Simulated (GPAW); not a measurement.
# Ga2STe monolayer: simulated STM images

What would a tunnelling microscope show on Ga2STe monolayer?

Program: GPAW 26.7.0. Level of theory: GPAW, PAW setups; layer in a repeated cell with vacuum, relaxation of atoms and in-plane cell, in the first sound run; inputs show where later runs differ. Results are calculated unless marked as measured.

## Step 1: Set-up

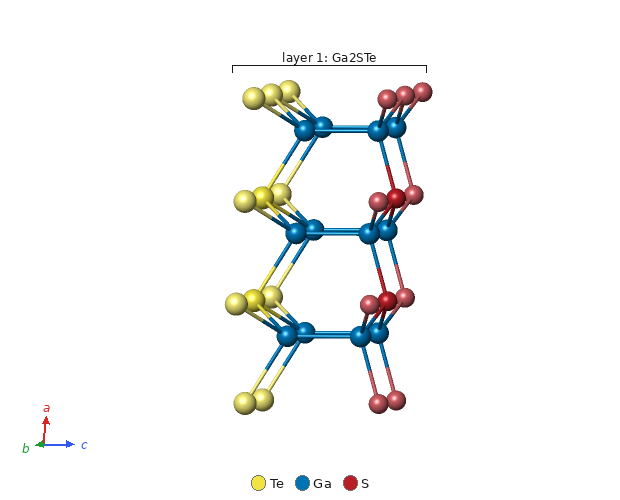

The cell as given, from the side, with the c axis across the page (tellurium yellow, gallium blue, sulfur red). 2×1×1 cells are drawn. Some periodic images of atoms are drawn too.

The cell holds 4 atoms: 1 Te, 2 Ga and 1 S. Cell: a = 3.845 Å, b = 3.845 Å, c = 20.451 Å, α = 90.0°, β = 90.0°, γ = 120.0°. Vacuum lies along c.

## Step 2: Relaxation

The atoms are relaxed first, since the surface dipole, and with it the work function, follows the positions of the outer layers.

run.py reads:

```python
import json
import numpy as np
from ase import Atoms
from ase.filters import FrechetCellFilter
from ase.optimize import BFGS
from gpaw import GPAW, PW

slab = Atoms(
    ['Te', 'Ga', 'Ga', 'S'],
    positions=[
        [-0.00000, 2.22014, 8.00000],
        [0.00000, 0.00000, 9.40992],
        [0.00000, 0.00000, 11.84992],
        [-0.00000, 2.22014, 12.45072]],
    cell=[[3.8454, 0.0, 0.0], [-1.9227, 3.33021, 0.0], [0.0, 0.0, 20.4507]],
    pbc=[True, True, True])

slab.calc = GPAW(mode=PW(600), xc='PBE', kpts={'size': (9, 9, 1), 'gamma': True},
                 occupations={'name': 'fermi-dirac', 'width': 0.05}, nbands='200%',
                 convergence={'density': 1e-05}, maxiter=200,
                 symmetry={'tolerance': 1e-3}, txt='slab.txt')
result = {}
# The in-plane cell is free; stress needs a cell that repeats along all three vectors
path = []
opt = BFGS(FrechetCellFilter(slab, mask=[1, 1, 0, 0, 0, 1]), maxstep=0.2)
opt.attach(lambda: path.append((slab.get_potential_energy(), slab.positions.tolist(), slab.get_forces().tolist())))
result['relaxed'] = bool(opt.run(fmax=0.02, steps=45))
result['path'] = path
result['cell'] = slab.cell.tolist()
print('in-plane lattice', slab.cell.cellpar().round(4)[[0, 1, 5]])
energy = slab.get_potential_energy()
fermi = slab.calc.get_fermi_level()
v = slab.calc.get_electrostatic_potential().mean((0, 1)) - fermi
n = slab.calc.get_pseudo_density().mean((0, 1))
L = slab.cell[2, 2]
z = np.arange(len(v)) * L / len(v)
low, high = slab.positions[:, 2].min(), slab.positions[:, 2].max()
below, above = np.interp([low - 5.8, high + 5.8], z, v)
slopes = [np.interp(x, z, np.gradient(v, z)) for x in (low - 5.8, high + 5.8)]
eps = np.array([[slab.calc.get_eigenvalues(k, s) for k in range(len(slab.calc.get_ibz_k_points()))]
                for s in range(slab.calc.get_number_of_spins())]) - fermi
top, bottom = eps[eps < 0].max(), eps[eps > 0].min()
dipole = slab.get_dipole_moment()[2]
print(f'energy {energy:.4f} eV, Fermi level {fermi:.4f} eV, dipole {dipole:.5f} e A')
print(f'potential 5.8 A off the faces, from the Fermi level: lower {below:.4f} eV, upper {above:.4f} eV')
print(f'slope of the potential there: lower {slopes[0]:.5f}, upper {slopes[1]:.5f} eV/A')
print(f'nearest levels on the mesh: {top:.4f} and {bottom:.4f} eV')
print('magnetic moment', round(slab.get_magnetic_moment(), 3))
result.update(energy=energy, fermi=fermi, dipole=dipole, below=below, above=above, slopes=slopes, edges=[top, bottom],
              z=z.tolist(), v=v.tolist(), n=n.tolist(), positions=slab.positions.tolist(),
              forces=slab.get_forces(apply_constraint=False).tolist(), moments=slab.get_magnetic_moments().tolist())
json.dump(result, open('result.json', 'w'))
```

Started as:

```bash
$ OMP_NUM_THREADS=1 OPENBLAS_NUM_THREADS=1 python run.py
```

The program printed:

```text
Step          Energy          fmax
BFGS:    0      -14.442941        1.915360
BFGS:    1      -14.560099        1.697413
BFGS:    2      -14.836223        0.883016
BFGS:    3      -14.852684        0.590770
BFGS:    4      -14.871499        0.303238
BFGS:    5      -14.877030        0.344986
BFGS:    6      -14.881985        0.317505
BFGS:    7      -14.887488        0.223408
BFGS:    8      -14.891420        0.134869
BFGS:    9      -14.893207        0.129425
BFGS:   10      -14.894323        0.109034
BFGS:   11      -14.895631        0.122683
BFGS:   12      -14.896970        0.113710
BFGS:   13      -14.897612        0.049008
BFGS:   14      -14.897727        0.007777
in-plane lattice [  3.8997   3.8997 120.    ]
energy -14.8977 eV, Fermi level -1.0721 eV, dipole -0.07135 e A
potential 5.8 A off the faces, from the Fermi level: lower 4.6498 eV, upper 4.8415 eV
slope of the potential there: lower -0.04746, upper -0.04764 eV/A
nearest levels on the mesh: -0.4850 and 0.4496 eV
magnetic moment 0.0
```

The job ended after 7.8 min (1 thread of Arm Neoverse V2, shared host; peak memory 0.46 GiB).

Numbers from this step:

| Quantity | Value |
| --- | --- |
| dipole along the normal | -0.07135 e·Å |
| levels nearest the Fermi level on the mesh | -0.4850, 0.4496 eV from the Fermi level |

The electrostatic potential energy of an electron (without an applied field's), less the Fermi level, planar mean by z:

```
z (Å)  electrostatic potential energy of an electron (without an applied field's), less the Fermi level, planar mean (eV)
    0                                                                                                                4.75
    1                                                                                                                4.70
    2                                                                                                                4.66
    3                                                                                                                4.61
    4                                                                                                                4.56
    5                                                                                                                4.50
    6                                                                                                                4.21
    7                                                                                                               0.317
    8                                                                                                               -16.7
    9                                                                                                               -7.67
   10                                                                                                              -0.407
   11                                                                                                              0.0619
   12                                                                                                               -9.32
   13                                                                                                               -8.22
   14                                                                                                                4.28
   15                                                                                                                4.97
   16                                                                                                                4.96
   17                                                                                                                4.91
   18                                                                                                                4.87
   19                                                                                                                4.82
   20                                                                                                                4.77
```

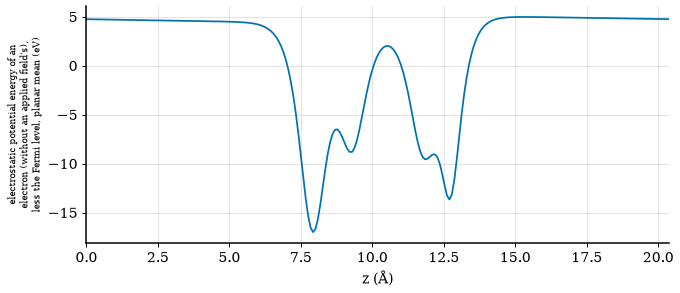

Electrostatic potential energy of an electron (without an applied field's), less the Fermi level, planar mean against z.

The pseudo valence density, planar mean oscillates, so the rows of the table below give means over windows of 1.28 Å about each position, cut where the curve ends. Its maxima inside the range that stand out by 2 % of the span (Å: e/Å³): 7.3: 0.245, 8.5: 0.349, 9.9: 0.143, 11.2: 0.149, 12.4: 0.394. Its minima: 7.8: 0.109, 9.4: 0.0400, 10.6: 0.0907, 11.8: 0.0770.

Table of pseudo valence density, planar mean by z; means over each step:

```
z (Å)  pseudo valence density, planar mean (e/Å³)
 3.20                                      7.5e-6
 4.48                                      2.6e-4
 5.76                                     0.00966
 7.04                                       0.151
 8.32                                       0.241
 9.60                                       0.111
10.88                                       0.113
12.16                                       0.255
13.44                                       0.180
14.72                                     0.00827
16.00                                      1.7e-4
17.28                                      4.3e-6
```

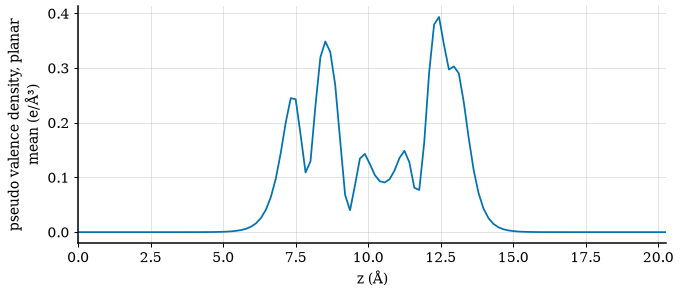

Pseudo valence density, planar mean against z.

The relaxation lowered the energy of the cell by 0.455 eV (energies extrapolated to zero smearing; the optimiser's log prints free energies). The largest force left on a free atom is 0.0078 eV/Å.

## Step 3: Plane waves, PBE

With the geometry fixed, the planar mean of the potential gives the vacuum level on each side.

This step: GPAW, PAW setups; slab in vacuum (GPAW 26.7.0).

The cell differs from the one that the last finished run ended in (c 20.451 → 20.820 Å).

run.py reads:

```python
import json
import numpy as np
from ase import Atoms
from ase.dft.stm import STM
from gpaw import GPAW, PW

slab = Atoms(
    ['Te', 'Ga', 'Ga', 'S'],
    positions=[
        [-0.00000, 2.25149, 8.00000],
        [0.00000, -0.00000, 9.37638],
        [0.00000, 0.00000, 11.85089],
        [-0.00000, 2.25149, 12.81958]],
    cell=[[3.8997, -0.0, 0.0], [-1.94985, 3.37723, 0.0], [0.0, 0.0, 20.8196]],
    pbc=[True, True, False])

slab.calc = GPAW(mode=PW(400), xc='PBE', kpts={'size': (9, 9, 1), 'gamma': True},
                 occupations={'name': 'fermi-dirac', 'width': 0.05}, nbands='200%',
                 convergence={'density': 1e-05}, maxiter=200,
                 poissonsolver={'dipolelayer': 'xy'},
                 symmetry={'tolerance': 1e-3}, txt='slab.txt')
result = {}
energy = slab.get_potential_energy()
fermi = slab.calc.get_fermi_level()
v = slab.calc.get_electrostatic_potential().mean((0, 1)) - fermi
n = slab.calc.get_pseudo_density().mean((0, 1))
L = slab.cell[2, 2]
z = np.arange(len(v)) * L / len(v)
low, high = slab.positions[:, 2].min(), slab.positions[:, 2].max()
below, above = np.interp([low - 5.8, high + 5.8], z, v)
slopes = [np.interp(x, z, np.gradient(v, z)) for x in (low - 5.8, high + 5.8)]
eps = np.array([[slab.calc.get_eigenvalues(k, s) for k in range(len(slab.calc.get_ibz_k_points()))]
                for s in range(slab.calc.get_number_of_spins())]) - fermi
top, bottom = eps[eps < 0].max(), eps[eps > 0].min()
dipole = slab.get_dipole_moment()[2]
print(f'energy {energy:.4f} eV, Fermi level {fermi:.4f} eV, dipole {dipole:.5f} e A')
print(f'potential 5.8 A off the faces, from the Fermi level: lower {below:.4f} eV, upper {above:.4f} eV')
print(f'slope of the potential there: lower {slopes[0]:.5f}, upper {slopes[1]:.5f} eV/A')
print(f'nearest levels on the mesh: {top:.4f} and {bottom:.4f} eV')
print('magnetic moment', round(slab.get_magnetic_moment(), 3))
result.update(energy=energy, fermi=fermi, dipole=dipole, below=below, above=above, slopes=slopes, edges=[top, bottom],
              z=z.tolist(), v=v.tolist(), n=n.tolist(), positions=slab.positions.tolist(),
              forces=slab.get_forces(apply_constraint=False).tolist(), moments=slab.get_magnetic_moments().tolist())

# Images need the states of the whole zone, up to time reversal
slab.calc = slab.calc.fixed_density(symmetry={'point_group': False}, txt='states.txt', nbands='260%',
                                    convergence={'bands': 'CBM+0.8'})
stm = STM(slab)
result['stm'] = []
for bias in [-0.5, 0.5]:
    height = high + 3.5
    current = stm.get_averaged_current(bias, height)
    x, y, h = stm.scan(bias, current)
    i, f = divmod(height / L * stm.ldos.shape[2], 1)
    I = abs((1 - f) * stm.ldos[:, :, int(i)] + f * stm.ldos[:, :, int(i) + 1])
    print(f'bias {bias} V: mean current at 3.5 A {current:.4e}, corrugation {np.ptp(h):.4f} A')
    result['stm'].append(dict(bias=bias, current=current, h=(h - high).tolist(), I=I.tolist()))
json.dump(result, open('result.json', 'w'))
```

The program printed:

```text
energy -14.8746 eV, Fermi level -1.1445 eV, dipole -0.04767 e A
potential 5.8 A off the faces, from the Fermi level: lower 4.4330 eV, upper 5.0797 eV
slope of the potential there: lower 0.00009, upper -0.00010 eV/A
nearest levels on the mesh: -0.4902 and 0.4548 eV
magnetic moment 0.0
bias -0.5 V: mean current at 3.5 A 4.0460e-11, corrugation 20.5451 A
bias 0.5 V: mean current at 3.5 A 3.1224e-07, corrugation 0.2310 A
```

Wall time 66 s (1 thread); peak memory 0.36 GiB.

This step gave:

```
dipole along the normal                    : -0.04767 e·Å
levels nearest the Fermi level on the mesh : -0.4902, 0.4548 eV from the Fermi level
upper work function                        : 5.080 eV
lower work function                        : 4.433 eV
corrugation 0.5                            : 0.2310 Å
upper ionisation energy                    : 5.570 eV
```

Table of electrostatic potential energy of an electron (without an applied field's), less the Fermi level, planar mean by z:

```
z (Å)  electrostatic potential energy of an electron (without an applied field's), less the Fermi level, planar mean (eV)
    0                                                                                                                4.76
    2                                                                                                                4.43
    4                                                                                                                4.43
    6                                                                                                                4.23
    8                                                                                                               -16.9
   10                                                                                                               -1.31
   12                                                                                                               -9.51
   14                                                                                                                4.08
   16                                                                                                                5.08
   18                                                                                                                5.08
   20                                                                                                                5.08
```

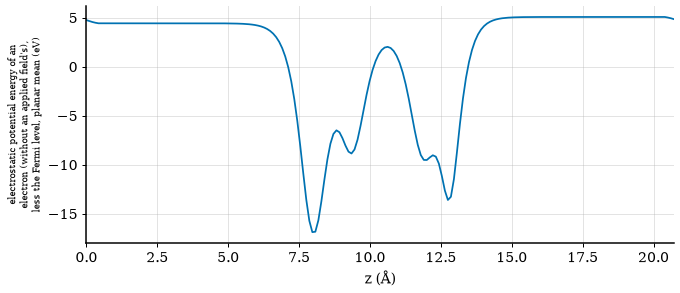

Electrostatic potential energy of an electron (without an applied field's), less the Fermi level, planar mean against z.

The pseudo valence density, planar mean oscillates, so the rows of the table below give means over windows of 1.27 Å about each position, cut where the curve ends. Its maxima inside the range that stand out by 2 % of the span (Å: e/Å³): 7.4: 0.248, 8.7: 0.341, 10.0: 0.142, 11.3: 0.146, 12.5: 0.392. Its minima: 8.1: 0.121, 9.3: 0.0474, 10.6: 0.0906, 11.7: 0.0787.

The pseudo valence density, planar mean by z; means over each step:

```
z (Å)  pseudo valence density, planar mean (e/Å³)
 3.17                                      5.8e-6
 4.45                                      1.9e-4
 5.71                                     0.00674
 6.98                                       0.132
 8.26                                       0.236
 9.53                                       0.127
10.79                                       0.112
12.06                                       0.226
13.33                                       0.221
14.61                                      0.0152
15.88                                      3.2e-4
17.15                                      7.7e-6
```

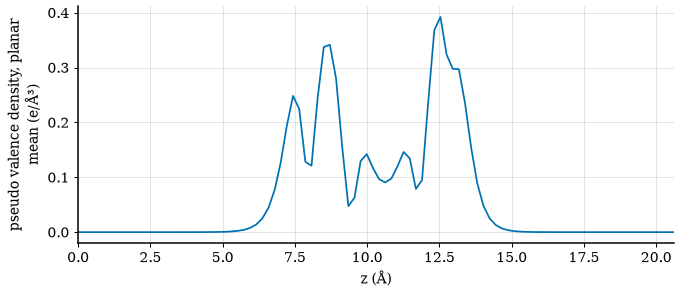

Pseudo valence density, planar mean against z.

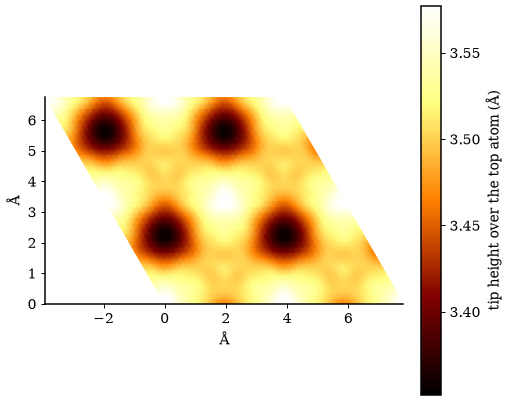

Tip height over the top atom over a1 and a2. Sample bias 0.5 V, constant current at the mean current 3.5 Å over the top atom. The cell is repeated, with its origin at the lower left corner.

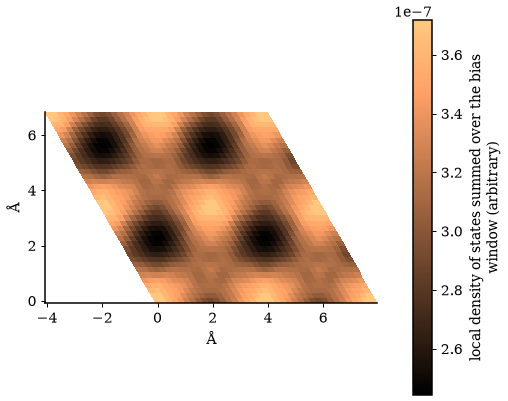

Local density of states summed over the bias window over a1 and a2. Sample bias 0.5 V, constant height 3.5 Å over the top atom. The cell is repeated, with its origin at the lower left corner.

The layer is gapped, so the Fermi level lies somewhere inside the gap, set by smearing and numerics, and these work functions are no property of the material; the band edges below the vacuum level are. The potential is flat to 1.0e-4 eV/Å where it is read, so the vacuum is wide enough. At -0.5 V the search found no usable constant-current contour near the set height, so the printed corrugation is no image; it is left out.

## Step 4: Outcome

| Item | Value |
| --- | --- |
| work function, upper and lower face (Fermi level placed in the gap by the smearing) | 5.080 and 4.433 eV |
| ionisation energy from the upper face (highest filled level on the mesh) | 5.57 eV |
| electron affinity from the upper face (lowest empty Kohn-Sham level on the mesh) | 4.62 eV |
| dipole along the normal | -0.0477 e Å |
| corrugation at 0.5 V | 0.231 Å |

**Reading.** At 0.5 V the tip height varies by 0.23 Å over the cell. Negative sample bias images filled states, positive bias empty ones. The two faces differ by 0.65 eV, the step that the slab's dipole makes (e p/(ε0 A) gives 0.65 eV), so the dipole layer is needed. The levels nearest the Fermi level on the mesh lie 0.945 eV apart, so the slab is gapped there: the smearing puts the Fermi level inside the gap, and from either face the ionisation energy is the work function plus 0.49 eV. Both are Kohn-Sham levels on the mesh, and semilocal gaps are too small, so the affinity tends to come out too large and the ionisation energy too small. The images are of Tersoff-Hamann type: an s-wave tip, no tip-sample forces, heights closer than in a microscope. With elements this heavy, spin-orbit coupling can move band edges by tenths of an eV. The relaxation of atoms and cell ran in a fully periodic cell without the dipole layer, so the atoms of this polar layer felt a small spurious field. Biases count from a Fermi level whose place in the gap is arbitrary, so only their reach past the band edges has a meaning. The layer's cell and atoms come from the relaxation; spin-orbit coupling and temperature are left out.

[Logs are printed without paths, hosts, clocks, repeated set-up lines and the standing remarks that a program may print on its own settings, such as how far it seeks lower states.]

[Hosts, paths, dates, database ids (printed as entryN), source tags and the programs' standing remarks are cut or masked in the printed files.]
